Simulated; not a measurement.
## Geometry relaxation of GdNi (part 1 of 2)

The run: geometry relaxation of GdNi (Cmcm, 4 atoms in the cell). Method and program: DFT revPBE+U, scalar-relativistic, plane waves, PAW, Ueff = 6 eV on Gd f.

The run did not end well. Figures and captions count atoms from 1; the log counts them from 0 in places.

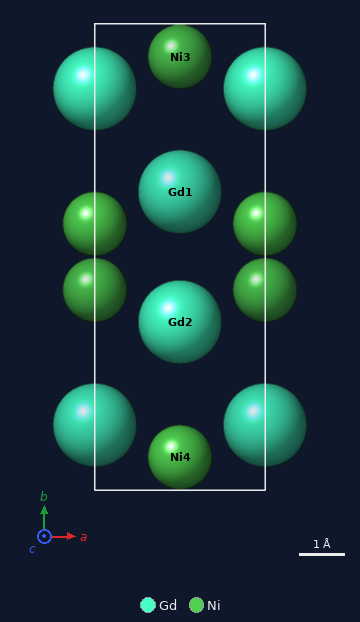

**Figure 1.** The starting structure (spheres-only view of the cell 2 times as large as that of the calculation, set on its symmetry axes, along the c axis; atoms are numbered from 1 in the order of the input).

### The input
```yaml
crystal:
  lattice:
    - [1.89182231, -5.1848047472, 0.0]
    - [1.89182231, 5.1848047472, 0.0]
    - [0.0, 0.0, 4.2034394837]
  atoms:
    - { symbol: Gd, position: [0.8604710157, 0.1395289843, 0.25], spin: 7.84 }
    - { symbol: Gd, position: [0.1395289843, 0.8604710157, 0.75], spin: 7.84 }
    - { symbol: Ni, position: [0.5708918103, 0.4291081897, 0.25], spin: -0.14 }
    - { symbol: Ni, position: [0.4291081897, 0.5708918103, 0.75], spin: -0.14 }
basis:
  ecutwfc: 420
  ecutrho_ratio: 4
kpoints:
  mp_grid: { grid: [8, 8, 8] }
hamiltonian:
  xc: revpbe
  hubbard: { sites: [{ species: Gd, l: f, u_eff: 6.0 }] }
scf:
  occupations: { method: gaussian, width: 0.05 }
  lower_state_search: "off"
output:
  forces: true
  stress: true
  eigenvalues: true
  populations: true
magnetization:
  spin_polarized: true
relax:
  f_tol: 0.02
  max_steps: 40
  cell: { stress_tol: 0.2, fix: [volume] }
checkpoint:
  read: start.run
  write: ck
  compress: false
  write_wavefunctions: false
  write_every: 100000
```

Machine: 4 threads of AMD EPYC (Zen 3), 16 GiB of memory available, shared host.

Launch command:
```bash
dft run input.yaml --threads 4 --pin off --max-ram 6144MiB --backend cpu --events-out ev --progress --plain --runs-dir out
```

### Output
```
Warning: checkpoint.read: spin seed differs: saved 04fb93e2a696…, current 79fff07a346b…; the loaded state replaces the seed-built initial guess (but the starting_ns of a DFT+U solve that opens without the state's occupation matrices), so the run may converge into the producing seed's basin, or, where the symmetry group that follows from this deck's starting moments and starting_ns does not hold the saved magnetisation, lose that magnetisation at its first build. Where atoms have moved since the state was saved, this difference can also decide whether moments are moved with them. A self-consistent run of this deck without the state starts from its starting moments and, under a DFT+U term, its starting_ns
Warning: checkpoint.read: hamiltonian.xc differs: saved pbe, current revpbe; the SCF iterates under this deck's functional from the saved state
Gd: projections on atomic orbitals take those of the free atom [Kr 4d10] 4f7 5s2 5p6 5d1 6s2, of charge +0.00 (hamiltonian.pseudopotentials.projection_atoms); the dataset's partial waves leave at most 2.5e-4 of an orbital's norm unspanned inside its sphere
Ni: projections on atomic orbitals take those of the free atom [Ne] 3s2 3p6 3d8 4s2, of charge +0.00 (hamiltonian.pseudopotentials.projection_atoms); the dataset's partial waves leave at most 1.6e-6 of an orbital's norm unspanned inside its sphere
Engine: dft, x86_64-unknown-linux-gnu
Pseudopotentials: kind: paw
Pseudopotential: Gd, paw, valence charge 18, recommended cutoff 420 eV (normal), Gd.paw
Pseudopotential: Ni, paw, valence charge 18, recommended cutoff 420 eV (normal), Ni.paw
Functional definition: revPBE
  parameter kappa = 1.245
  parameter beta = 0.06672455060314922
  exchange = pbe_x(kappa = kappa, mu = beta*pi^2/3)
  correlation = pbe_c(beta = beta)
Crystal: 4 atoms, lattice volume = 82.461 Å³
Basis set: ecut = 420 eV, 1625 PW (Γ), exchange–correlation on 80×80×60 points (8 copies of the dense FFT grid, shifted against one another)
Bands: 53, of which v1, the nominal top of the filled ones, is band 36 counted from 1 (35 counted from 0)
Symmetry: 8 space group operations
Space group: Cmcm (ITA 63), of the structure as read, at distance tolerance 4.4e-5 Å
Magnetic group: BNS 63.457 (UNI 555), of the structure as read, at distance tolerance 4.4e-5 Å
k-points: 105 of 512
Non-local potential: Gd, projectors of the file, l = 0: 3, l = 1: 2, l = 2: 2, l = 3: 3
Non-local potential: Ni, projectors of the file, l = 0: 3, l = 1: 2, l = 2: 3, l = 3: 1
PAW form: soft (Blöchl's): semilocal exchange-correlation on the pseudo side does not see the compensation charge
PAW frozen core: Gd, regenerated for the run's functional, and the local potential with it (the file was generated under x = pbe(κ = 0.804, μ = 0.2195149727645171), c = pbe(β = 0.06672455060314922))
PAW frozen core: Ni, regenerated for the run's functional, and the local potential with it (the file was generated under x = pbe(κ = 0.804, μ = 0.2195149727645171), c = pbe(β = 0.06672455060314922))
PAW one-centre angular grid: Gd, 590 points (default); XC on 64 Gauss nodes
PAW one-centre angular grid: Ni, 590 points (default); XC on 64 Gauss nodes
Initial density: read from a saved state, or passed on in memory by an earlier SCF of this step, an earlier step, the calling program or the single point that the run made first
Starting moments: Σ|m| = 15.96 μB on 4 of 4 sites; this step starts from the density that it was given
Initial wavefunctions: pseudopotential atomic-orbital guess
Functional: x = revpbe(κ = 1.245, μ = 0.2195149727645171), c = pbe(β = 0.06672455060314922)
iter 1 solved again at ethr=1.69e-5 eV; its pass at ethr=3.10e-3 eV (dr2=1.22e-2 eV) is discarded
SCF iter   1: F=—  HF=-30367.916185 eV  |F-HF|=—  |Δ(HF+E_count)|=         —  Δρ=2.52e-3 (↑2.36e-3 ↓2.52e-3)  dr2=1.17e-2  dr2_m=1.02e-4  M=14.645 μB ∫|m|=15.222 μB  β_m=0.30  ethr=1.69e-5  ⟨swp⟩=2.1  Hψ=57567  notcnv=0
preconditioner: auto → Kerker (q_TF=auto, 2.667 Å⁻¹)  [metal: Δε(μ)=0.011 eV  Ē_g=11.344 eV  σ=0.050 eV  W_gap=0.12  n_scr=26 (ndim 8)  ℏωp=29.5 eV  f_vac=0.000  D(μ)=2.28/eV (n_scr^D=12)]
spin=Collinear: Kerker preconditioning applied to the charge; magnetization (m = ρ↑ − ρ↓) channel mixes plain (no charge-response kernel on spin).
SCF iter   2: F=—  HF=-30367.916203 eV  |F-HF|=—  |Δ(HF+E_count)|=   1.81e-5  Δρ=2.46e-3 (↑2.46e-3 ↓1.65e-3)  dr2=1.24e-2  dr2_m=1.76e-4  M=14.648 μB ∫|m|=15.242 μB  β_m=0.23  ethr=1.62e-5  ⟨swp⟩=2.0  Hψ=16725  notcnv=0
SCF iter   3: F=—  HF=-30367.915300 eV  |F-HF|=—  |Δ(HF+E_count)|=   9.03e-4  Δρ=5.72e-4 (↑4.28e-4 ↓5.72e-4)  dr2=3.07e-4  dr2_m=7.95e-5  M=14.647 μB ∫|m|=15.234 μB  β_m=0.34  ethr=1.62e-5  ⟨swp⟩=1.6  Hψ=11382  notcnv=0
SCF iter   4: F=—  HF=-30367.915354 eV  |F-HF|=—  |Δ(HF+E_count)|=   5.41e-5  Δρ=4.25e-4 (↑2.49e-4 ↓4.25e-4)  dr2=1.52e-4  dr2_m=1.93e-5  M=14.648 μB ∫|m|=15.238 μB  β_m=0.48  ethr=4.27e-7  ⟨swp⟩=2.2  Hψ=14282  notcnv=0
SCF iter   5: F=—  HF=-30367.915357 eV  |F-HF|=—  |Δ(HF+E_count)|=   2.63e-6  Δρ=1.46e-4 (↑1.46e-4 ↓4.19e-5)  dr2=2.04e-5  dr2_m=3.06e-6  M=14.649 μB ∫|m|=15.245 μB  β_m=0.74  ethr=2.10e-7  ⟨swp⟩=2.6  Hψ=17308  notcnv=0
SCF iter   6: F=—  HF=-30367.915362 eV  |F-HF|=—  |Δ(HF+E_count)|=   5.00e-6  Δρ=5.46e-5 (↑5.46e-5 ↓6.57e-6)  dr2=1.91e-6  dr2_m=5.43e-7  M=14.649 μB ∫|m|=15.247 μB  β_m=0.87  ethr=2.84e-8  ⟨swp⟩=1.5  Hψ=12611  notcnv=0
SCF iter   7: F=—  HF=-30367.915362 eV  |F-HF|=—  |Δ(HF+E_count)|=   5.75e-7  Δρ=5.16e-5 (↑4.77e-5 ↓5.16e-5)  dr2=6.92e-6  dr2_m=5.80e-9  M=14.649 μB ∫|m|=15.247 μB  β_m=0.87  ethr=2.65e-9  ⟨swp⟩=2.1  Hψ=17768  notcnv=0
SCF iter   8: F=—  HF=-30367.915362 eV  |F-HF|=—  |Δ(HF+E_count)|=   4.58e-7  Δρ=1.82e-5 (↑1.82e-5 ↓9.10e-6)  dr2=3.84e-7  dr2_m=1.59e-8  M=14.649 μB ∫|m|=15.248 μB  β_m=0.94  ethr=2.65e-9  ⟨swp⟩=2.0  Hψ=13542  notcnv=0
SCF iter   9: F=-30367.915362 eV  HF=-30367.915362 eV  |F-HF|=2.81e-8  |Δ(HF+E_count)|=   2.61e-8  Δρ=4.22e-6 (↑4.22e-6 ↓2.64e-6)  dr2=2.67e-8  dr2_m=5.21e-10  M=14.649 μB ∫|m|=15.248 μB  ethr=1.39e-10  ⟨swp⟩=4.5  Hψ=37453  notcnv=0
SCF 1 converged in 9 iterations: F = -30367.915362 eV  dr2 = 2.67e-8
  greatest PAW one-centre occupation: 1.001 electrons in one spin orbital (limit 2), on the Ni atom at site 3 (counted from 0), in its partial waves of l = 1
relax step   1: F+E_penalty+E_count = -30367.91536156 eV  Δ(F+E_penalty+E_count) = +0.000e0 eV  max|allowed force component| = 5.797e-2 eV/Å  Δτ_max = 0.0000 Å  P = +2.866 GPa  Ω = 82.461 Å³  fix = [volume]  reactions: volume +2.866 GPa  (9 SCF iters, dr2 threshold 1.00e-7 eV, accepted)
Initial density: handed on by an earlier stage of this run
Initial wavefunctions: those handed on with the density
iter 1 solved again at ethr=1.13e-5 eV; its pass at ethr=3.10e-3 eV (dr2=8.12e-3 eV) is discarded
SCF iter   1: F=—  HF=-30367.869301 eV  |F-HF|=—  |Δ(HF+E_count)|=         —  Δρ=1.42e-2 (↑1.16e-2 ↓1.42e-2)  dr2=8.32e-3  dr2_m=1.25e-1  M=14.648 μB ∫|m|=15.257 μB  β_m=0.30  ethr=1.13e-5  ⟨swp⟩=2.5  Hψ=45878  notcnv=0
preconditioner: auto → Kerker (q_TF=auto, 2.667 Å⁻¹)  [metal: Δε(μ)=0.007 eV  Ē_g=11.332 eV  σ=0.050 eV  W_gap=0.07  n_scr=26 (ndim 8)  ℏωp=29.5 eV  f_vac=0.000  D(μ)=2.34/eV (n_scr^D=12)]
spin=Collinear: Kerker preconditioning applied to the charge; magnetization (m = ρ↑ − ρ↓) channel mixes plain (no charge-response kernel on spin).
SCF iter   2: F=—  HF=-30367.889955 eV  |F-HF|=—  |Δ(HF+E_count)|=   2.07e-2  Δρ=1.03e-2 (↑8.48e-3 ↓1.03e-2)  dr2=3.97e-3  dr2_m=6.59e-2  M=14.648 μB ∫|m|=15.250 μB  β_m=0.65  ethr=1.13e-5  ⟨swp⟩=2.0  Hψ=16747  notcnv=0
SCF iter   3: F=—  HF=-30367.942809 eV  |F-HF|=—  |Δ(HF+E_count)|=   5.29e-2  Δρ=1.38e-2 (↑1.38e-2 ↓1.14e-2)  dr2=4.00e-1  dr2_m=2.04e-3  M=14.653 μB ∫|m|=15.306 μB  β_m=0.41  ethr=5.52e-6  ⟨swp⟩=3.0  Hψ=24389  notcnv=0  recentre
SCF iter   4: F=—  HF=-30367.913981 eV  |F-HF|=—  |Δ(HF+E_count)|=   2.88e-2  Δρ=2.89e-4 (↑2.89e-4 ↓2.27e-4)  dr2=2.07e-4  dr2_m=2.21e-5  M=14.648 μB ∫|m|=15.254 μB  β_m=0.70  ethr=5.52e-6  ⟨swp⟩=2.4  Hψ=23460  notcnv=0  defer=575
SCF iter   5: F=—  HF=-30367.913930 eV  |F-HF|=—  |Δ(HF+E_count)|=   5.09e-5  Δρ=1.43e-4 (↑1.33e-4 ↓1.43e-4)  dr2=6.63e-5  dr2_m=2.06e-6  M=14.648 μB ∫|m|=15.254 μB  β_m=0.85  ethr=2.87e-7  ⟨swp⟩=2.1  Hψ=15690  notcnv=0  defer=575
SCF iter   6: F=—  HF=-30367.913921 eV  |F-HF|=—  |Δ(HF+E_count)|=   8.63e-6  Δρ=1.02e-4 (↑1.02e-4 ↓7.61e-5)  dr2=2.51e-5  dr2_m=2.33e-7  M=14.649 μB ∫|m|=15.256 μB  β_m=0.90  ethr=9.21e-8  ⟨swp⟩=2.3  Hψ=16155  notcnv=0  defer=575
SCF iter   7: F=—  HF=-30367.913920 eV  |F-HF|=—  |Δ(HF+E_count)|=   7.31e-7  Δρ=5.93e-5 (↑5.93e-5 ↓4.33e-5)  dr2=8.00e-6  dr2_m=7.68e-8  M=14.649 μB ∫|m|=15.256 μB  β_m=0.74  ethr=3.48e-8  ⟨swp⟩=1.5  Hψ=13540  notcnv=0  defer=575
SCF iter   8: F=—  HF=-30367.913920 eV  |F-HF|=—  |Δ(HF+E_count)|=   7.57e-7  Δρ=8.30e-6 (↑8.30e-6 ↓6.95e-6)  dr2=2.13e-7  dr2_m=4.85e-9  M=14.648 μB ∫|m|=15.256 μB  β_m=0.72  ethr=1.11e-8  ⟨swp⟩=1.9  Hψ=13211  notcnv=0  defer=575
SCF iter   9: F=-30367.913919 eV  HF=-30367.913920 eV  |F-HF|=1.31e-7  |Δ(HF+E_count)|=   9.72e-9  Δρ=8.89e-6 (↑8.89e-6 ↓7.26e-6)  dr2=1.60e-7  dr2_m=1.44e-9  M=14.648 μB ∫|m|=15.256 μB  ethr=2.92e-10  ⟨swp⟩=8.6  Hψ=44513  notcnv=0
SCF 2 converged in 9 iterations: F = -30367.913919 eV  dr2 = 1.60e-7
relax step   2: F+E_penalty+E_count = -30367.91391938 eV  Δ(F+E_penalty+E_count) = +1.442e-3 eV  max|allowed force component| = 1.289e-1 eV/Å  Δτ_max = 0.0200 Å  P = +2.671 GPa  Ω = 82.461 Å³  fix = [volume]  (9 SCF iters, dr2 threshold 2.10e-7 eV, rejected (line search))
iter 1 solved again at ethr=4.94e-6 eV; its pass at ethr=3.10e-3 eV (dr2=3.56e-3 eV) is discarded
```

The revPBE+U fixed-volume relaxation behind this (4 atoms in its input) was stopped at its time limit after 39 s of wall time on 4 threads of AMD EPYC 7R43 (Zen 3). The machine was shared, and the program was a development build.
